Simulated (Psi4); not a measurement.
## CHP: polarizability calculation

The run: polarizability calculation of CHP (methylidynephosphane). Method and program: CAM-B3LYP/cc-pV(Q+d)Z, RKS (Psi4 1.11).

The geometry comes from this level: GFN2-xTB.

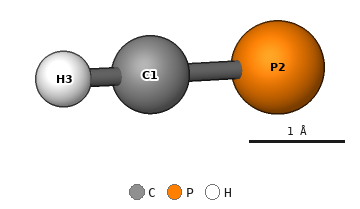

The structure as given in the input (ball-and-stick view, seen at a tilt; atoms are numbered from 1 in the order of the input).

## The input (job.py)
```python
import psi4

psi4.set_memory(1600000000)
psi4.set_num_threads(1)
psi4.core.set_output_file('chp.out', False)

mol = psi4.geometry("""
0 1
C     -0.137100     0.059840    -0.066440
P      1.149220    -0.512680     0.574210
H     -1.012120     0.452840    -0.507770
symmetry c1
""")

psi4.set_options({
    'basis': 'cc-pV(Q+d)Z',
    'puream': True,
    'scf_type': 'pk',
    'dft_radial_points': 99,
    'dft_spherical_points': 590,
})

result = psi4.properties("cam-b3lyp", properties=['dipole_polarizabilities'], molecule=mol)
print(f'cam-b3lyp energy: {result:.10f} Eh')
```

Hardware: 1 thread of AMD EPYC (Zen 5), 16 GiB of memory available, shared host.

Command:
```bash
python job.py
```

## Output
```
=> Loading Basis Set <=

    Name: CC-PV(Q+D)Z
    Role: ORBITAL
    Keyword: BASIS

         ---------------------------------------------------------
                                   SCF
                              RKS Reference
                        1 Threads,   1525 MiB Core
         ---------------------------------------------------------

  ==> Geometry <==

    Molecular point group: c1
    Full point group: Cs

    Geometry (in Angstrom), charge = 0, multiplicity = 1:

       Center              X                  Y                   Z               Mass
    ------------   -----------------  -----------------  -----------------  -----------------
         C            0.584046131577     0.890790490798    -0.000000000000    12.000000000000
         P           -0.264267812889    -0.402729577436     0.000000000000    30.973761998420
         H            1.167677646131     1.770708341805    -0.000000000000     1.007825032230

  Running in c1 symmetry.

  Rotational constants: A = 695311.22976  B =      0.66536  C =      0.66536 [cm^-1]
  Rotational constants: A = 20844906264.59546  B =  19946.86068  C =  19946.84160 [MHz]
  Nuclear repulsion =   36.845191637469398

  Charge       = 0
  Multiplicity = 1
  Electrons    = 22
  Nalpha       = 11
  Nbeta        = 11

  ==> Algorithm <==

  SCF Algorithm Type is PK.
  DIIS enabled.
  MOM disabled.
  Fractional occupation disabled.
  Guess Type is SAD.
  Energy threshold   = 1.00e-06
  Density threshold  = 1.00e-06
  Integral threshold = 1.00e-12

  ==> Primary Basis <==

  Basis Set: CC-PV(Q+D)Z
    Blend: CC-PV(Q+D)Z
    Number of shells: 43
    Number of basis functions: 149
    Number of Cartesian functions: 185
    Spherical Harmonics?: true
    Max angular momentum: 4

  ==> DFT Potential <==

   => LibXC <=

    Version 7.1.2

   => Composite Functional: CAM-B3LYP <=

    CAM-B3LYP Hyb-GGA Exchange-Correlation Functional

    Deriv               =              1
    GGA                 =           TRUE
    Meta                =          FALSE

    Exchange Hybrid     =           TRUE
    MP2 Hybrid          =          FALSE

   => Exchange Functionals <=

    0.3500         Becke 88 [omega = 0.3300]
    0.4600   Short-range recipe for B88 functional - erf [omega = 0.3300]

   => Exact (HF) Exchange <=

    0.4600            HF,LR [omega = 0.3300]
    0.1900               HF

   => Correlation Functionals <=

    0.1900   Vosko, Wilk & Nusair (VWN5)
    0.8100   Lee, Yang & Parr

   => LibXC Density Thresholds  <==

    XC_HYB_GGA_XC_CAM_B3LYP:  1.00E-14

   => Molecular Quadrature <=

    Radial Scheme          =       TREUTLER
    Pruning Scheme         =           NONE
    Nuclear Scheme         =       TREUTLER

    Blocking Scheme        =         OCTREE
    BS radius alpha        =              1
    Pruning alpha          =              1
    Radial Points          =             99
    Spherical Points       =            590
    Total Points           =         167541
    Total Blocks           =           1304
    Max Points             =            256
    Max Functions          =            149
    Weights Tolerance      =       1.00E-15

  ==> Integral Setup <==

  Using integral reordering PK algorithm.
  Sizing the integral batches needed.
  Building batch lookup table.
   Calculation information:
      Number of atoms:                   3
      Number of AO shells:              43
      Number of primitives:            113
      Number of atomic orbitals:       185
      Number of basis functions:       149

      Integral cutoff                 1.00e-12
      Number of threads:                 1

	Batch   1 pq = [       0,   11175] index = [             0,62445900] size =     62445900
  Task number: 3
  Buffer size: 30375000
  Buffer per thread: 2
  We computed 506270 shell quartets total.
  Whereas there are 447931 unique shell quartets.
    13.02 percent of shell quartets recomputed by reordering.

  Computing range-separated integrals for PK
  wK Task number: 2
  wK Buffer size: 60750000
  wK Buffer per thread: 2
  We computed 480646 wK shell quartets total.
  Whereas there are 447931 wK unique shell quartets.
     7.30 percent of shell quartets recomputed by reordering.

  ==> DiskJK: Disk-Based J/K Matrices <==

    J tasked:                  Yes
    K tasked:                  Yes
    wK tasked:                 Yes
    Omega:               3.300E-01
    Memory [MiB]:             1029
    Schwarz Cutoff:          1E-12

  Cached 16.7% of DFT collocation blocks in 0.102 [GiB].

  Minimum eigenvalue in the overlap matrix is 7.6711529020E-05.
  Reciprocal condition number of the overlap matrix is 1.2785117839E-05.
    Using symmetric orthogonalization.

  ==> Pre-Iterations <==

  SCF Guess: Superposition of Atomic Densities via on-the-fly atomic UHF (no occupation information).

   -------------------------
    Irrep   Nso     Nmo
   -------------------------
     A        149     149
   -------------------------
    Total     149     149
   -------------------------

  ==> Iterations <==

                        Total Energy        Delta E     RMS |[F,P]|

   @RKS iter SAD:  -379.40931625025144   -3.79409e+02   0.00000e+00
   @RKS iter   1:  -379.79791915286671   -3.88603e-01   4.46418e-03 DIIS/ADIIS
   @RKS iter   2:  -379.43552480896358    3.62394e-01   6.31949e-03 DIIS/ADIIS
   @RKS iter   3:  -379.99908620970803   -5.63561e-01   9.68280e-04 DIIS/ADIIS
   @RKS iter   4:  -380.01079479239320   -1.17086e-02   2.08917e-04 DIIS/ADIIS
   @RKS iter   5:  -380.01123578726418   -4.40995e-04   3.91579e-05 DIIS
   @RKS iter   6:  -380.01124366031183   -7.87305e-06   1.76212e-05 DIIS
   @RKS iter   7:  -380.01124746402286   -3.80371e-06   2.89723e-06 DIIS
   @RKS iter   8:  -380.01124756359860   -9.95757e-08   3.53889e-07 DIIS
  Energy and wave function converged.

  ==> Post-Iterations <==

   Electrons on quadrature grid:
      Ntotal   =   21.9999999925 ; deviation = -7.501e-09

    Orbital Energies [Eh]
    ---------------------

    Doubly Occupied:

       1A    -77.177270     2A    -10.281665     3A     -6.638395
       4A     -4.801507     5A     -4.801507     6A     -4.797947
       7A     -0.796899     8A     -0.620040     9A     -0.427836
      10A     -0.344184    11A     -0.344184

    Virtual:

      12A     -0.012776    13A     -0.012774    14A      0.079830
      15A      0.112981    16A      0.167379    17A      0.208880
      18A      0.208881    19A      0.233247    20A      0.253344
      21A      0.253344    22A      0.291977    23A      0.291979
      24A      0.365025    25A      0.365032    26A      0.373745
      27A      0.387155    28A      0.551383    29A      0.594057
      30A      0.594057    31A      0.657220    32A      0.694066
      33A      0.694069    34A      0.775835    35A      0.775837
      36A      0.823715    37A      0.823715    38A      0.864031
      39A      0.913037    40A      0.913037    41A      0.980056
      42A      1.039675    43A      1.039675    44A      1.095201
      45A      1.095203    46A      1.106447    47A      1.146385
      48A      1.146389    49A      1.223150    50A      1.231106
      51A      1.231133    52A      1.364200    53A      1.440878
      54A      1.622068    55A      1.622071    56A      1.781621
      57A      1.781621    58A      1.792912    59A      1.880464
      60A      1.880464    61A      1.884098    62A      1.884122
      63A      1.928827    64A      1.928827    65A      1.965023
      66A      2.179209    67A      2.179225    68A      2.196604
      69A      2.196605    70A      2.253818    71A      2.395039
      72A      2.395055    73A      2.460853    74A      2.460853
      75A      2.477038    76A      2.648856    77A      2.648856
      78A      2.664204    79A      2.664204    80A      2.689528
      81A      2.734741    82A      2.734741    83A      2.742617
      84A      2.742620    85A      2.790856    86A      2.790856
      87A      2.912468    88A      3.085843    89A      3.085846
      90A      3.340408    91A      3.340408    92A      3.407399
      93A      3.588228    94A      3.787257    95A      3.787281
      96A      3.829444    97A      3.951551    98A      3.951567
      99A      4.200838   100A      4.872281   101A      4.872281
     102A      4.882547   103A      4.882547   104A      5.304432
     105A      5.304450   106A      5.492600   107A      5.492600
     108A      5.552386   109A      5.552412   110A      5.653438
     111A      5.785099   112A      5.785129   113A      5.883100
     114A      5.958033   115A      5.958033   116A      5.995400
     117A      5.995400   118A      6.023938   119A      6.023947
     120A      6.131624   121A      6.131624   122A      6.201999
     123A      6.201999   124A      6.665493   125A      7.044895
     126A      7.044903   127A      7.097419   128A      7.097420
     129A      7.415149   130A      7.511421   131A      7.587269
     132A      7.587306   133A      7.611386   134A      7.611387
     135A      7.757502   136A      7.861078   137A      7.861079
     138A      8.170807   139A      8.170807   140A      8.635672
     141A      9.006800   142A      9.006895   143A      9.257163
     144A     10.454929   145A     10.541640   146A     10.541652
     147A     11.859177   148A     15.835644   149A     23.403411

    Final Occupation by Irrep:
              A
    DOCC [    11 ]
    NA   [    11 ]
    NB   [    11 ]

  @RKS Final Energy:  -380.01124756359860

   => Energetics <=

    Nuclear Repulsion Energy =             36.8451916374693980
    One-Electron Energy =                -596.5625093764218718
    Two-Electron Energy =                 201.5544099232147914
    DFT Exchange-Correlation Energy =     -21.8483397478609049
    Empirical Dispersion Energy =           0.0000000000000000
    VV10 Nonlocal Energy =                  0.0000000000000000
    Total Energy =                       -380.0112475635986016

Computation Completed

Properties will be evaluated at   0.000000,   0.000000,   0.000000 [a0]

Properties computed using the CAM-B3LYP density matrix

 Multipole Moments:

 ------------------------------------------------------------------------------------
     Multipole            Electronic (a.u.)      Nuclear  (a.u.)        Total (a.u.)
 ------------------------------------------------------------------------------------

 L = 1.  Multiply by 2.5417464519 to convert [e a0] to [Debye]
 Dipole X            :         -1.2712535            1.3378075            0.0665540
 Dipole Y            :         -1.9340127            2.0305251            0.0965124
 Dipole Z            :         -0.0000000           -0.0000000           -0.0000000
 Magnitude           :                                                    0.1172351

 ------------------------------------------------------------------------------------

         ---------------------------------------------------------
                       CPSCF Linear Response Solver
         ---------------------------------------------------------

   ==> Requested Responses <==

    Dipole polarizabilities

   ==> Coupled-Perturbed RKS Solver <==

    Maxiter             =         100
    Convergence         =   1.000E-06
    Number of equations =           3
   -----------------------------------------------------
     Iter   Residual RMS      Max RMS  Remain  Time [s]
   -----------------------------------------------------
    Guess      2.845e+00    3.176e+00       3         4
        1      1.152e+00    1.333e+00       3         8
        2      3.570e-01    4.787e-01       3        12
        3      8.328e-02    1.163e-01       3        16
        4      1.506e-02    2.141e-02       3        21
        5      2.836e-03    4.023e-03       3        25
        6      5.434e-04    7.525e-04       3        29
        7      1.302e-04    1.912e-04       3        33
        8      3.899e-05    5.907e-05       3        37
        9      9.633e-06    1.534e-05       2        41
       10      1.898e-06    2.560e-06       2        44
       11      6.625e-07    5.975e-07       0        47
   -----------------------------------------------------

    Solver has converged.

   ==> Response Properties <==

    => Dipole polarizabilities <=

              X          Y          Z
    ----- ---------- ---------- ----------
      X     32.49572    9.18149   -0.00001
      Y      9.18149   40.47128   -0.00001
      Z      0.00000   -0.00000   26.47338

	total time  =         69 seconds =       1.15 minutes
```

## Standard output
```
cam-b3lyp energy: -380.0112475636 Eh
```

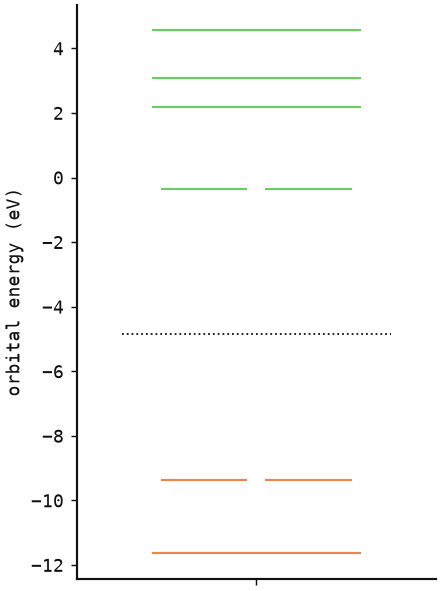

Orbital energies near the frontier; the dotted line parts filled from empty levels, and levels within 0.02 eV of each other stand side by side. Highest filled −9.37 eV, lowest empty −0.35 eV, 9.02 eV apart.

## Results in brief

- outcome: converged
- total energy: −380.011248 hartree
- basis functions: 149
- HOMO: −9.37 eV
- LUMO: −0.35 eV
- dipole moment: 0.30 D
- wall time: 70 s
- peak memory: 1.4 GiB
